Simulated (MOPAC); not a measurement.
# MNDOD run of AlSiH3Cl2 (SMILES [SiH3][Al]([Cl])[Cl])

What is the adiabatic ionisation energy of AlSiH3Cl2 at MNDOD? 

The results are computed with MOPAC 23.2.5.

5 further runs of the same task are left out: 5 set aside as unsound or not needed.

## 1. The molecule

The species is AlSiH3Cl2 (7 atoms), meant as a singlet with charge 0. SMILES: `[SiH3][Al]([Cl])[Cl]`. All atoms were displaced at random from a relaxed shape. The run starts from this shape.

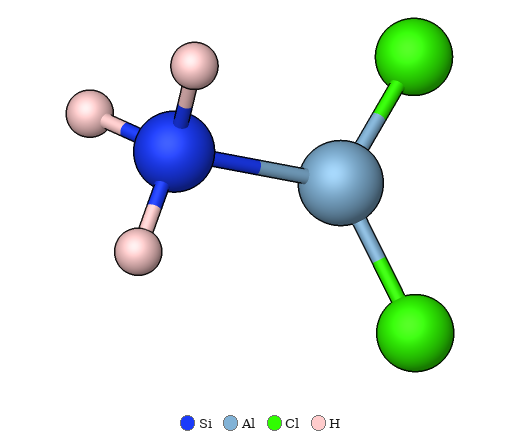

The structure, seen from a chosen angle (silicon blue, aluminium light blue, chlorine green, hydrogen pink).

## 2. A geometry optimisation at MNDOD

The input, calc.mop:

```
gradients precise disp cycles=300 gnorm=0.01 mndod aux(precision=6) threads=1

[SiH3][Al]([Cl])[Cl]
Si    -0.438753     1.001259    -0.291343
Al     0.499565    -1.180928     0.289123
Cl     2.287011    -1.316713     1.365002
Cl    -0.433390    -2.950274    -0.240175
H     -1.715324     0.852502    -1.030563
H     -0.700065     1.772202     0.966330
H      0.544906     1.731301    -1.110575
```

Command:

```sh
$ mopac calc.mop
```

calc.out:

```text
MOPAC v23.2.5
MNDOD CALCULATION RESULTS
[...]
 *  GNORM      - EXIT WHEN GRADIENT NORM DROPS BELOW 0.010
[...]
           Empirical Formula: H3 Si Al Cl2  =     7 atoms
      MOLECULAR POINT GROUP   :   Cs
[...]
 CYCLE:     1 TIME:   0.008 TIME LEFT:  2.00D  GRAD.:    67.018 HEAT: -86.70638
[...]
 CYCLE:    36 TIME:   0.000 TIME LEFT:  2.00D  GRAD.:     0.003 HEAT: -93.70964
[...]
     SCF FIELD WAS ACHIEVED
[...]
                              SUM =        -93.70964 KCAL/MOL = FINAL HEAT OF FORMATION
          TOTAL ENERGY            =       -711.09021 EV
          ELECTRONIC ENERGY       =      -1717.75319 EV
          CORE-CORE REPULSION     =       1006.66298 EV
          COSMO AREA              =        150.13 SQUARE ANGSTROMS
          COSMO VOLUME            =        145.75 CUBIC ANGSTROMS
          GRADIENT NORM           =          0.00257          =       0.00097 PER ATOM
          IONIZATION POTENTIAL    =         10.896381 EV
          HOMO LUMO ENERGIES (EV) =        -10.896 -0.631
          NO. OF FILLED LEVELS    =         12
          MOLECULAR WEIGHT        =        128.9967         POINT GROUP:  Cs
[...]
                             CARTESIAN COORDINATES
   1   Si       -0.380055924     0.887911463    -0.252053228
   2   Al        0.471657073    -1.138184007     0.278525897
   3   Cl        2.267934086    -1.222996878     1.350491053
   4   Cl       -0.481097781    -2.918139202    -0.269269479
   5    H       -1.600049908     0.780139852    -0.979021091
   6    H       -0.615278603     1.614166915     0.952687285
   7    H        0.575483210     1.592472416    -1.042428761
           Empirical Formula: H3 Si Al Cl2  =     7 atoms
      MOLECULAR POINT GROUP   :   Cs
[...]
              NET ATOMIC CHARGES AND DIPOLE CONTRIBUTIONS
  ATOM NO.   TYPE          CHARGE      No. of ELECS.   s-Pop       p-Pop       d-Pop
    1         Si           0.712576        3.2874     1.08854     2.05630     0.14259
    2         Al           0.192650        2.8074     0.92796     1.52143     0.35797
    3         Cl          -0.119274        7.1193     1.94060     5.16644     0.01222
    4         Cl          -0.118173        7.1182     1.94042     5.16566     0.01210
    5          H          -0.221764        1.2218     1.22176
    6          H          -0.223010        1.2230     1.22301
    7          H          -0.223005        1.2230     1.22301
 DIPOLE           X         Y         Z       TOTAL
 POINT-CHG.    -0.144     0.077    -0.087     0.185
 HYBRID        -0.034     0.138    -0.022     0.144
 SUM           -0.178     0.215    -0.109     0.299
[...]
 * JOB ENDED NORMALLY *
[...]
```

It took 0.24 s on 1 thread of Arm Neoverse V1, shared host.

Step by step:

| step | energy from the first frame kept (eV) | largest force (eV/Å) |
| --- | --- | --- |
| 0 | 0.0000 | 1.8739 |
| 2 | -0.1851 | 1.4845 |
| 4 | -0.2621 | 0.3272 |
| 6 | -0.2873 | 0.1925 |
| 8 | -0.2961 | 0.1478 |
| 10 | -0.3020 | 0.0989 |
| 12 | -0.3028 | 0.0317 |
| 14 | -0.3030 | 0.0145 |
| 16 | -0.3032 | 0.0301 |
| 18 | -0.3033 | 0.0199 |
| 20 | -0.3035 | 0.0328 |
| 22 | -0.3036 | 0.0210 |
| 24 | -0.3037 | 0.0056 |
| 26 | -0.3037 | 0.0039 |
| 28 | -0.3037 | 0.0025 |
| 30 | -0.3037 | 0.0028 |
| 32 | -0.3037 | 0.0011 |
| 34 | -0.3037 | 0.0004 |
| 35 | -0.3037 | 0.0001 |

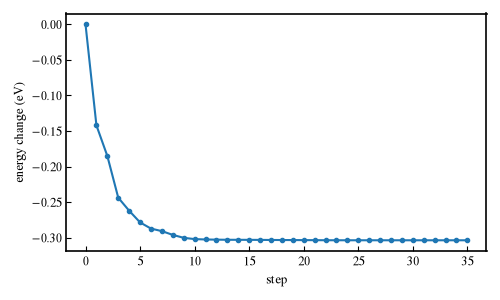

Energy along the run.

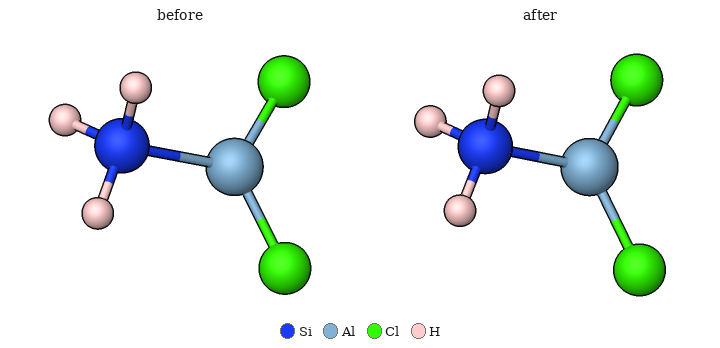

Before and after, at one scale.

After the run. Bond lengths: Si1–Al2 2.261 Å, Al2–Cl3 2.094 Å, Al2–Cl4 2.092 Å, Si1–H5 1.424 Å, Si1–H6 1.426 Å, Si1–H7 1.426 Å. Angles: Si1–Al2–Cl3 118.7°, Si1–Al2–Cl4 122.0°, Cl3–Al2–Cl4 119.4°, Al2–Si1–H5 112.0°, Al2–Si1–H6 108.7°, Al2–Si1–H7 108.7°, H5–Si1–H6 109.2°, H5–Si1–H7 109.2°, H6–Si1–H7 109.1°.

## 3. The doublet cation: a structure relaxation at MNDOD

The input, alcl2h3si.mop:

```
MNDOD GNORM=0.05 CYCLES=300 CHARGE=1 DISP UHF AUX(PRECISION=9) THREADS=1
job AlCl2H3Si

Si -0.380056 1 0.887911 1 -0.252053 1
Al 0.471657 1 -1.138184 1 0.278526 1
Cl 2.267934 1 -1.222997 1 1.350491 1
Cl -0.481098 1 -2.918139 1 -0.269269 1
H -1.600050 1 0.780140 1 -0.979021 1
H -0.615279 1 1.614167 1 0.952687 1
H 0.575483 1 1.592472 1 -1.042429 1
```

Command:

```sh
$ mopac alcl2h3si.mop
```

alcl2h3si.out:

```text
MOPAC v23.2.5
MNDOD CALCULATION RESULTS
[...]
 *  GNORM      - EXIT WHEN GRADIENT NORM DROPS BELOW 0.050
[...]
           Empirical Formula: H3 Si Al Cl2  =     7 atoms
      MOLECULAR POINT GROUP   :   Cs
[...]
 CYCLE:     1 TIME:   0.016 TIME LEFT:  2.00D  GRAD.:   140.092 HEAT:  151.6257
[...]
 CYCLE:    29 TIME:   0.008 TIME LEFT:  2.00D  GRAD.:     0.039 HEAT:  127.3723
[...]
     SCF FIELD WAS ACHIEVED
[...]
                              SUM =        127.37234 KCAL/MOL = FINAL HEAT OF FORMATION
          TOTAL ENERGY            =       -701.50338 EV
          ELECTRONIC ENERGY       =      -1708.99567 EV
          CORE-CORE REPULSION     =       1007.49230 EV
          COSMO AREA              =        150.55 SQUARE ANGSTROMS
          COSMO VOLUME            =        148.87 CUBIC ANGSTROMS
          GRADIENT NORM           =          0.03925          =       0.01483 PER ATOM
          IONIZATION POTENTIAL    =         14.495128 EV
          ALPHA SOMO LUMO (EV)    =        -14.495 -5.272
          BETA  SOMO LUMO (EV)    =        -17.071 -7.898
          NO. OF ALPHA ELECTRONS  =         12
          NO. OF BETA  ELECTRONS  =         11
          MOLECULAR WEIGHT        =        128.9967         POINT GROUP:  Cs
[...]
                             CARTESIAN COORDINATES
   1   Si       -0.417359090     0.876263266    -0.280481182
   2   Al        0.634243832    -1.434141362     0.380630791
   3   Cl        2.325107376    -0.989539345     1.386018214
   4   Cl       -0.681306772    -2.764109624    -0.386833521
   5    H       -1.602856124     0.646702903    -0.988194062
   6    H       -0.535345770     1.330881088     1.046761485
   7    H        0.702372439     1.303825919    -1.019000846
           Empirical Formula: H3 Si Al Cl2  =     7 atoms
      MOLECULAR POINT GROUP   :   Cs
[...]
              NET ATOMIC CHARGES AND DIPOLE CONTRIBUTIONS
  ATOM NO.   TYPE          CHARGE      No. of ELECS.   s-Pop       p-Pop       d-Pop
    1         Si           1.014607        2.9854     1.09900     1.75526     0.13113
    2         Al           0.261731        2.7383     0.85927     1.50521     0.37379
    3         Cl           0.146904        6.8531     1.93827     4.90192     0.01290
    4         Cl           0.141358        6.8586     1.93890     4.90670     0.01304
    5          H          -0.187165        1.1872     1.18716
    6          H          -0.188700        1.1887     1.18870
    7          H          -0.188735        1.1887     1.18873
 DIPOLE           X         Y         Z       TOTAL
 POINT-CHG.    -1.086     2.279    -0.682     2.615
 HYBRID        -0.131     0.412    -0.085     0.441
 SUM           -1.217     2.692    -0.767     3.052
[...]
                    (S**2)  =    0.752770
[...]
 * JOB ENDED NORMALLY *
[...]
```

Run time: 0.24 s. Hardware: 1 thread of Arm Neoverse V1, shared host.

Step by step:

| step | energy from the first frame kept (eV) | largest force (eV/Å) |
| --- | --- | --- |
| 0 | 0.0000 | 3.9801 |
| 2 | -0.8337 | 1.4105 |
| 4 | -0.9184 | 0.6246 |
| 6 | -0.9615 | 0.3409 |
| 8 | -1.0072 | 0.2111 |
| 10 | -1.0309 | 0.2949 |
| 12 | -1.0434 | 0.1528 |
| 14 | -1.0482 | 0.0800 |
| 16 | -1.0500 | 0.0342 |
| 18 | -1.0503 | 0.0349 |
| 20 | -1.0509 | 0.0424 |
| 22 | -1.0514 | 0.0314 |
| 24 | -1.0517 | 0.0143 |
| 26 | -1.0517 | 0.0024 |
| 28 | -1.0517 | 0.0012 |

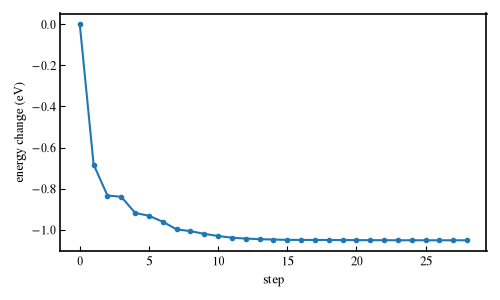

Energy along the run.

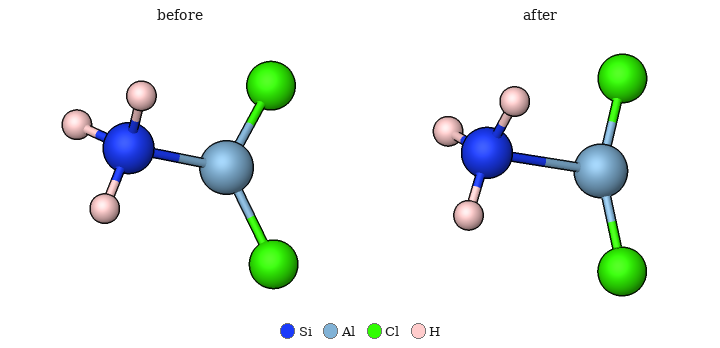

Before and after, at one scale.

After the run. Bond lengths: Si1–Al2 2.623 Å, Al2–Cl3 2.017 Å, Al2–Cl4 2.022 Å, Si1–H5 1.400 Å, Si1–H6 1.408 Å, Si1–H7 1.408 Å. Angles: Si1–Al2–Cl3 105.5°, Si1–Al2–Cl4 102.9°, Cl3–Al2–Cl4 151.6°, Al2–Si1–H5 108.8°, Al2–Si1–H6 94.6°, Al2–Si1–H7 94.6°, H5–Si1–H6 117.3°, H5–Si1–H7 117.3°, H6–Si1–H7 117.6°.

## 4. Summary of results

At MNDOD:

| quantity | value |
| --- | --- |
| run 1, MNDOD: total energy at the end | -26.13208 Eh |
| run 1, MNDOD: dipole moment | 0.30 D |
| run 1, MNDOD: HOMO energy | -10.90 eV |
| run 1, MNDOD: LUMO energy | -0.63 eV |
| run 1, MNDOD: HOMO–LUMO gap | 10.27 eV |
| run 1, MNDOD: heat of formation | -93.7 kcal/mol |
| doublet cation: total energy at the end | -25.77977 Eh |
| doublet cation: HOMO energy (over α and β) | -14.49 eV |
| doublet cation: LUMO energy (over α and β) | -7.90 eV |
| doublet cation: heat of formation | 127.4 kcal/mol |
| doublet cation: ⟨S²⟩ | 0.753 |
| adiabatic ionisation energy (to the doublet cation, no zero-point term) | 9.587 eV |

What this shows: The adiabatic ionisation energy (to the doublet cation, no zero-point term) is 9.59 eV (925 kJ/mol). The optimisation (run 1, MNDOD) took 35 steps and changed the energy by -0.304 eV. The optimisation (doublet cation) took 28 steps and changed the energy by -1.052 eV.
